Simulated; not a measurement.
## Run report: AlH₄OF, geometry relaxation

System: AlH₄OF.
Method: RKS PBE0/def2-SVP.

The input holds or restrains some coordinates. It belongs to a series of runs on one base structure; here: pulled along the bonds that form and break, towards end A. Figures and captions count atoms from 1; the log counts them from 0 in places.

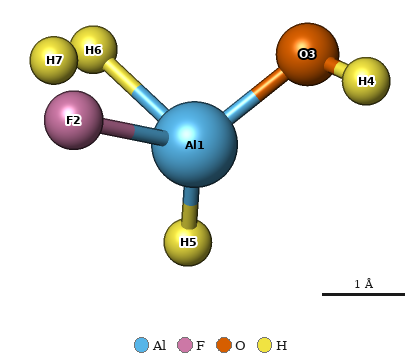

Fig. 1: The structure as given in the input (ball-and-stick view, seen at a tilt; atoms are numbered from 1 in the order of the input). Sticks mark near contacts. Bond lengths as drawn: Al–F 2.04 Å, Al–H 1.56 to 1.86 Å, Al–O 1.78 Å and H–O 1.01 Å.

## Input file
```yaml
crystal:
  periodic: [false, false, false]
  atoms:
    - { symbol: Al, position_ang: [0.0, 0.0, 0.0] }
    - { symbol: F, position_ang: [0.0, 0.0, 2.04] }
    - { symbol: O, position_ang: [1.5415, 0.0, -0.89] }
    - { symbol: H, position_ang: [1.8414, -0.9519, -1.0449] }
    - { symbol: H, position_ang: [-1.351, 0.0, -0.78] }
    - { symbol: H, position_ang: [0.0834, 1.7631, 0.5865] }
    - { symbol: H, position_ang: [0.0624, 1.3199, 1.5347] }
basis:
  gaussian: { orbitals: def2-SVP }
hamiltonian:
  xc: pbe0
relax:
  f_tol: 0.15
  max_steps: 25
  restrain:
    - { distance: [0, 5], at: 2.76, k: 30.0 }
    - { distance: [6, 1], at: 2.12, k: 30.0 }
    - { distance: [0, 1], at: 1.69, k: 30.0 }
    - { distance: [6, 5], at: 0.66, k: 30.0 }
```

Command:
```bash
dft run input.yaml --threads 1 --pin off --max-ram 2048MiB --backend cpu --events-out ev --progress --plain --runs-dir out
```

## What the program printed
```
The last accepted step is kept in [file] (removed where the run ends without a failure and the disk answers)
Engine: dft, x86_64-unknown-linux-gnu
Functional definition: PBE0
  parameter a = 0.25
  parameter kappa = 0.804
  parameter beta = 0.06672455060314922
  exchange = (1 - a)*pbe_x(kappa = kappa, mu = beta*pi^2/3) + a*exact_x
  correlation = pbe_c(beta = beta)
668 factors; integrals over basis functions are off by at most 3.9e-4 eV
mean field evaluation 1: about -11406.8129 eV, gradient 5.7e1 eV
mean field evaluation 2: about -11387.6302 eV, gradient 1.1e2 eV
mean field evaluation 4: about -11412.5201 eV, gradient 7.8e0 eV
mean field evaluation 8: about -11412.6299 eV, gradient 2.4e-2 eV
mean field -11412.62994106 eV, -419.4064145756 hartree, gradient 1.8e-5 eV, S^2 0.000000; 0 other end points of the search recorded, 0 dependent functions left out
the calculation of the forces begins
reference -11412.62996920 eV, -419.4064156097 hartree; 17, 17 occupied and 49, 49 virtual orbitals, 668 factors
relax step   1: F+E_penalty+E_count = -11412.62994106 eV  Δ(F+E_penalty+E_count) = +0.000e0 eV  max|allowed force component| = 2.632e0 eV/Å  E_restraint = 23.69547985 eV  max|allowed force component, restraints' pulls added| = 2.466e1 eV/Å  Δτ_max = 0.0000 Å  (23 SCF iters, accepted)
  distance Al 0 - H 5 = 1.8600 Å
  distance H 6 - F 1 = 1.4147 Å
  distance Al 0 - F 1 = 2.0400 Å
  distance H 6 - H 5 = 1.0469 Å
these checks for a lower state are left out or cut short: starts, cluster_reference, orbital_swaps, neighbouring_geometries, increment
668 factors; integrals over basis functions are off by at most 4.2e-4 eV
mean field evaluation 16: about -11413.2479 eV, gradient 8.5e-1 eV
mean field -11413.26338431 eV, -419.4296931857 hartree, gradient 1.0e-5 eV, S^2 0.000000; 0 other end points of the search recorded, 0 dependent functions left out
[... from here on the field's lines of each further geometry are left out, up to the last ...]
relax step   2: F+E_penalty+E_count = -11413.26338431 eV  Δ(F+E_penalty+E_count) = -6.334e-1 eV  max|allowed force component| = 3.165e0 eV/Å  E_restraint = 9.86871805 eV  max|allowed force component, restraints' pulls added| = 1.702e1 eV/Å  Δτ_max = 0.1949 Å  (32 SCF iters, accepted)
relax step   3: F+E_penalty+E_count = -11413.72370067 eV  Δ(F+E_penalty+E_count) = -4.603e-1 eV  max|allowed force component| = 2.635e0 eV/Å  E_restraint = 1.86743492 eV  max|allowed force component, restraints' pulls added| = 9.016e0 eV/Å  Δτ_max = 0.1946 Å  (27 SCF iters, accepted)
relax step   4: F+E_penalty+E_count = -11414.07911257 eV  Δ(F+E_penalty+E_count) = -3.554e-1 eV  max|allowed force component| = 1.899e0 eV/Å  E_restraint = 0.10162270 eV  max|allowed force component, restraints' pulls added| = 2.184e0 eV/Å  Δτ_max = 0.1941 Å  (26 SCF iters, accepted)
relax step   5: F+E_penalty+E_count = -11414.31172886 eV  Δ(F+E_penalty+E_count) = -2.326e-1 eV  max|allowed force component| = 6.297e-1 eV/Å  E_restraint = 0.14029284 eV  max|allowed force component, restraints' pulls added| = 1.227e0 eV/Å  Δτ_max = 0.2000 Å  (26 SCF iters, accepted)
relax step   6: F+E_penalty+E_count = -11414.33529210 eV  Δ(F+E_penalty+E_count) = -2.356e-2 eV  max|allowed force component| = 6.441e-1 eV/Å  E_restraint = 0.21837066 eV  max|allowed force component, restraints' pulls added| = 3.042e0 eV/Å  Δτ_max = 0.1918 Å  (25 SCF iters, rejected (line search))
relax step   7: F+E_penalty+E_count = -11414.36172372 eV  Δ(F+E_penalty+E_count) = -4.999e-2 eV  max|allowed force component| = 1.109e0 eV/Å  E_restraint = 0.08030314 eV  max|allowed force component, restraints' pulls added| = 3.948e-1 eV/Å  Δτ_max = 0.0959 Å  (26 SCF iters, accepted)
relax step   8: F+E_penalty+E_count = -11414.39664408 eV  Δ(F+E_penalty+E_count) = -3.492e-2 eV  max|allowed force component| = 1.254e0 eV/Å  E_restraint = 0.06769623 eV  max|allowed force component, restraints' pulls added| = 6.125e-1 eV/Å  Δτ_max = 0.1000 Å  (26 SCF iters, accepted)
relax step   9: F+E_penalty+E_count = -11414.44843399 eV  Δ(F+E_penalty+E_count) = -5.179e-2 eV  max|allowed force component| = 1.382e0 eV/Å  E_restraint = 0.05898356 eV  max|allowed force component, restraints' pulls added| = 4.621e-1 eV/Å  Δτ_max = 0.1500 Å  (27 SCF iters, accepted)
relax step  10: F+E_penalty+E_count = -11414.49034594 eV  Δ(F+E_penalty+E_count) = -4.191e-2 eV  max|allowed force component| = 1.414e0 eV/Å  E_restraint = 0.05690183 eV  max|allowed force component, restraints' pulls added| = 4.110e-1 eV/Å  Δτ_max = 0.2000 Å  (32 SCF iters, accepted)
the calculation of the forces begins
reference -11414.49275174 eV, -419.4748716053 hartree; 17, 17 occupied and 49, 49 virtual orbitals, 668 factors
relax step  11: F+E_penalty+E_count = -11414.49272412 eV  Δ(F+E_penalty+E_count) = -2.378e-3 eV  max|allowed force component| = 1.408e0 eV/Å  E_restraint = 0.05651569 eV  max|allowed force component, restraints' pulls added| = 3.279e-2 eV/Å  Δτ_max = 0.0149 Å  (26 SCF iters, accepted)
  distance Al 0 - H 5 = 2.7576 Å
  distance H 6 - F 1 = 2.1269 Å
  distance Al 0 - F 1 = 1.6815 Å
  distance H 6 - H 5 = 0.7204 Å
668 factors; integrals over basis functions are off by at most 5.3e-4 eV
mean field evaluation 96: about -11414.4927 eV, gradient 7.3e-2 eV
```

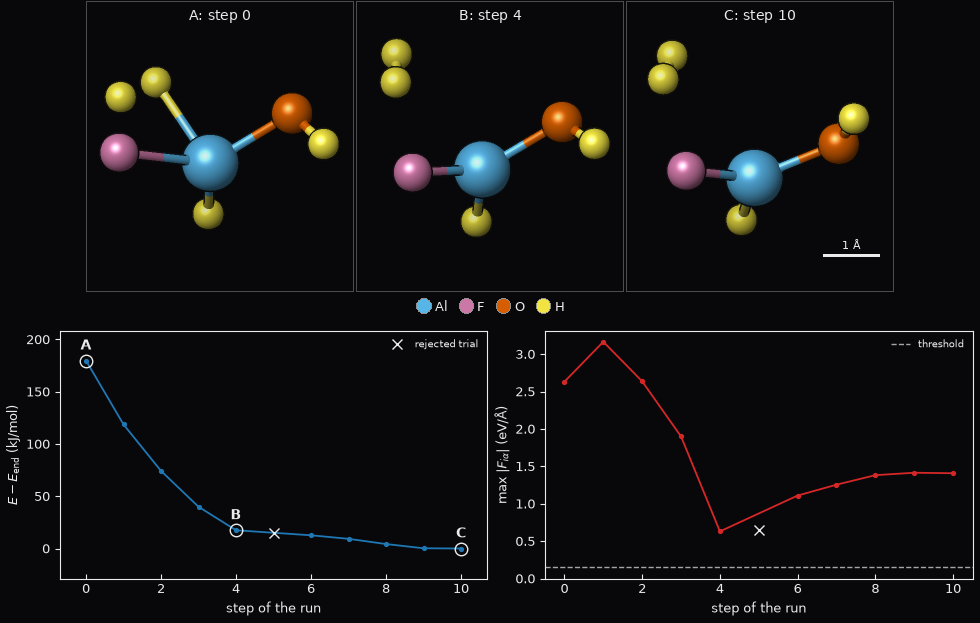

Fig. 2: Frames of the restrained relaxation (ball-and-stick view, seen at a tilt) above the curves, on which the letters mark them (the first geometry is step 0 here and step 1 in the log).

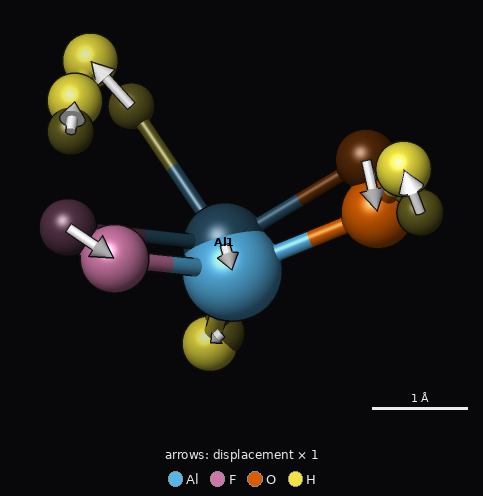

Fig. 3: Start (faint) and end (solid) with the displacements as white arrows, at true length (ball-and-stick view, seen at a tilt). The two geometries are laid on each other by the best rigid fit. The atom that moves furthest after the best rigid fit is H6 (0.65 Å). By element the largest moves are H 0.65 Å, F 0.59 Å, O 0.56 Å, Al 0.29 Å. Among the contacts that change: Al1–H6 1.860 → 2.758 Å, Al1–F2 2.040 → 1.682 Å, H6–H7 1.047 → 0.720 Å, Al1–O3 1.780 → 1.689 Å. New bonds form: H6–H7 (1.05 → 0.72 Å). Among the angles that change: Al1–O3–H4 109.5° → 127.7°. After 10 geometry steps the energy has fallen by 179.7 kJ/mol. Largest force component: 2.6 eV/Å at the start, 1.4 eV/Å at the end. The line search rejected the trial step at point 5 (counted from 0) and went back. (Atoms are counted from 1 in the order of the input.)

```
mean field -11414.49272412 eV, -419.4748705903 hartree, gradient 7.1e-6 eV, S^2 0.000000; 1 other end points of the search recorded, 0 dependent functions left out
the calculation of the forces begins
reference -11414.49275174 eV, -419.4748716053 hartree; 17, 17 occupied and 49, 49 virtual orbitals, 668 factors
Total energy: -11414.49275174 eV, -419.4748716053 hartree
Atom 0 at    -0.096191    -0.273084    -0.042024 Å, force    -0.003922     0.055134     0.288243 eV/Å
Atom 1 at     0.052117    -0.406938     1.627604 Å, force    -0.022331    -0.185781    -0.223240 eV/Å
Atom 2 at     1.263097    -0.478848    -1.023588 Å, force     0.008333    -0.001091    -0.015483 eV/Å
Atom 3 at     2.163073    -0.655750    -0.748031 Å, force     0.019887    -0.003434     0.004857 eV/Å
Atom 4 at    -1.499808    -0.044138    -0.692485 Å, force    -0.003474     0.000920    -0.002011 eV/Å
Atom 5 at     0.153422     2.287071     0.951825 Å, force     0.024194     1.407535    -1.090933 eV/Å
Atom 6 at     0.141991     1.702787     1.373000 Å, force    -0.022686    -1.273283     1.038567 eV/Å
Dipole moment:     0.203584     0.025260    -0.062588 e Å
```

## Trajectory as extended XYZ (Å, eV, eV/Å), 11 frames, from step=1 to step=11
```
7
Properties=species:S:1:pos:R:3:forces:R:3 step=1 energy=-11412.62994
Al    0.0000    0.0000    0.0000    1.3652   1.5761   1.7706
F     0.0000    0.0000    2.0400    0.0135  -0.1331  -2.4212
O     1.5415    0.0000   -0.8900   -0.7698  -2.6318   0.8509
H     1.8414   -0.9519   -1.0449   -0.3160   2.0211   0.1057
H    -1.3510    0.0000   -0.7800   -0.2701  -0.4532   0.1799
H     0.0834    1.7631    0.5865   -0.0573  -0.3876   1.8963
H     0.0624    1.3199    1.5347    0.0345   0.0086  -2.3822
7
Properties=species:S:1:pos:R:3:forces:R:3 step=2 energy=-11413.26338
Al    0.0024   -0.1517    0.0322    1.0117   1.7425   2.4508
F    -0.0049   -0.1108    1.9828    0.0065  -1.0596  -3.1647
O     1.5281   -0.0197   -0.8772   -1.1066  -1.9212   0.9788
H     1.8445   -0.9415   -1.0474    0.0360   1.2065  -0.0235
H    -1.3515   -0.0070   -0.7758    0.0286  -0.3952   0.3271
H     0.0902    1.9129    0.7109   -0.0356  -0.5162   1.0797
H     0.0689    1.4488    1.4208    0.0594   0.9434  -1.6481
7
Properties=species:S:1:pos:R:3:forces:R:3 step=3 energy=-11413.72370
Al    0.0064   -0.3040    0.0820    0.5560   2.0087   1.3427
F    -0.0092   -0.2653    1.8865    0.0546  -0.8632  -2.6353
O     1.5030   -0.0444   -0.8560   -1.3337  -1.3811   1.1606
H     1.8499   -0.9312   -1.0497    0.3769   0.4576  -0.1945
H    -1.3442   -0.0138   -0.7650    0.3307  -0.5439   0.5522
H     0.0943    2.0563    0.7883    0.0643   1.4683  -1.8725
H     0.0774    1.6335    1.3601   -0.0488  -1.1465   1.6468
7
Properties=species:S:1:pos:R:3:forces:R:3 step=4 energy=-11414.07911
Al   -0.0294   -0.3386    0.0611    1.8987   1.3167   0.1417
F    -0.0101   -0.3717    1.7410   -0.0316  -0.5477  -0.2949
O     1.4765   -0.0964   -0.8237   -1.1294  -0.9905   0.7833
H     1.8651   -0.9502   -1.0510    0.3733   0.2488  -0.1554
H    -1.2985   -0.0810   -0.7023   -1.1098  -0.1777  -0.3986
H     0.0967    2.2367    0.8601    0.0586   1.5338  -1.5701
H     0.0775    1.7324    1.3610   -0.0599  -1.3835   1.4940
7
Properties=species:S:1:pos:R:3:forces:R:3 step=5 energy=-11414.31173
Al    0.0030   -0.1609    0.0229    0.4791  -0.1784   0.0208
F     0.0034   -0.4235    1.6842    0.0889  -0.0188  -0.2806
O     1.4800   -0.1611   -0.8657   -0.5255  -0.2629   0.3532
H     1.9100   -1.0130   -0.9979    0.1730   0.2331  -0.0233
H    -1.3802   -0.1758   -0.6835   -0.2254   0.1497  -0.0958
H     0.0865    2.3763    1.0029    0.0154   0.6297  -0.5275
H     0.0751    1.6890    1.2833   -0.0054  -0.5523   0.5532
7
Properties=species:S:1:pos:R:3:forces:R:3 step=6 energy=-11414.33529 accepted=F
Al   -0.0274   -0.2769   -0.0099    0.5211   0.6343   0.1953
F     0.0107   -0.3637    1.6717   -0.0054  -0.3476  -0.3522
O     1.4559   -0.1670   -0.8852   -0.5510  -0.6441   0.3236
H     1.9590   -0.9838   -0.9903    0.1596   0.3280  -0.0406
H    -1.4134   -0.1667   -0.7182   -0.1218  -0.0788  -0.0214
H     0.1115    2.3245    0.9188   -0.0256  -0.3226   0.3007
H     0.0814    1.7648    1.4593    0.0231   0.4310  -0.4053
7
Properties=species:S:1:pos:R:3:forces:R:3 step=7 energy=-11414.36172
Al   -0.0223   -0.2082   -0.0025    0.2243   0.0879   0.1293
F     0.0223   -0.3997    1.6667    0.0335  -0.1583  -0.2409
O     1.4340   -0.1936   -0.8987   -0.2781  -0.3948   0.1552
H     1.9872   -0.9804   -0.9512    0.0963   0.2947   0.0072
H    -1.4247   -0.1481   -0.6873   -0.0787   0.0757  -0.0333
H     0.0969    2.3512    0.9862    0.0193   1.1092  -0.7912
H     0.0843    1.7099    1.3332   -0.0167  -1.0145   0.7737
7
Properties=species:S:1:pos:R:3:forces:R:3 step=8 energy=-11414.39664
Al   -0.0425   -0.2246   -0.0214    0.1054   0.1315   0.1990
F     0.0436   -0.3981    1.6486    0.0090  -0.2026  -0.2385
O     1.3876   -0.2350   -0.9451    0.0670  -0.6125   0.0856
H     2.0490   -0.9396   -0.8840   -0.1690   0.5139  -0.0048
H    -1.4574   -0.1206   -0.6825   -0.0120   0.0591  -0.0153
H     0.1029    2.3371    0.9815    0.0109   1.2543  -0.8895
H     0.0945    1.7119    1.3492   -0.0113  -1.1436   0.8634
7
Properties=species:S:1:pos:R:3:forces:R:3 step=9 energy=-11414.44843
Al   -0.0652   -0.2472   -0.0436   -0.0541   0.1808   0.2973
F     0.0703   -0.4031    1.6255   -0.0013  -0.2355  -0.2402
O     1.3272   -0.3152   -1.0073    0.2204  -0.4621   0.0893
H     2.1038   -0.8442   -0.7821   -0.1854   0.3610  -0.0933
H    -1.4878   -0.0802   -0.6766    0.0224   0.0271  -0.0173
H     0.1137    2.3133    0.9690   -0.0098   1.3818  -1.0029
H     0.1156    1.7077    1.3615    0.0078  -1.2530   0.9671
7
Properties=species:S:1:pos:R:3:forces:R:3 step=10 energy=-11414.49035
Al   -0.0998   -0.2711   -0.0403    0.1994   0.0306   0.1450
F     0.0611   -0.4131    1.6270   -0.0346  -0.1804  -0.2105
O     1.2649   -0.4747   -1.0301    0.2483  -0.0654   0.2348
H     2.1670   -0.6600   -0.7365   -0.4110   0.0860  -0.1261
H    -1.5042   -0.0350   -0.6863   -0.0037  -0.0034  -0.0004
H     0.1499    2.2893    0.9522    0.0206   1.4140  -1.0646
H     0.1388    1.6957    1.3603   -0.0188  -1.2814   1.0218
7
Properties=species:S:1:pos:R:3:forces:R:3 step=11 energy=-11414.49272
Al   -0.0962   -0.2731   -0.0420   -0.0039   0.0551   0.2882
F     0.0521   -0.4069    1.6276   -0.0223  -0.1858  -0.2232
O     1.2631   -0.4788   -1.0236    0.0083  -0.0011  -0.0155
H     2.1631   -0.6558   -0.7480    0.0199  -0.0034   0.0049
H    -1.4998   -0.0441   -0.6925   -0.0035   0.0009  -0.0020
H     0.1534    2.2871    0.9518    0.0242   1.4075  -1.0909
H     0.1420    1.7028    1.3730   -0.0227  -1.2733   1.0386
```

## Key numbers

| quantity | value |
| --- | --- |
| outcome | converged under the restraints of the input |
| total energy | −11414.4928 eV |
| mean-field energy | −11414.4928 eV |
| largest force (length of the vector) at the end, held atoms and coordinates included | 1.781 eV/Å |
| hardware | 1 thread of Intel Xeon (Sapphire Rapids), 192 GiB of memory available, shared host |
| wall time | 22 s |
| peak memory | 0.15 GiB |
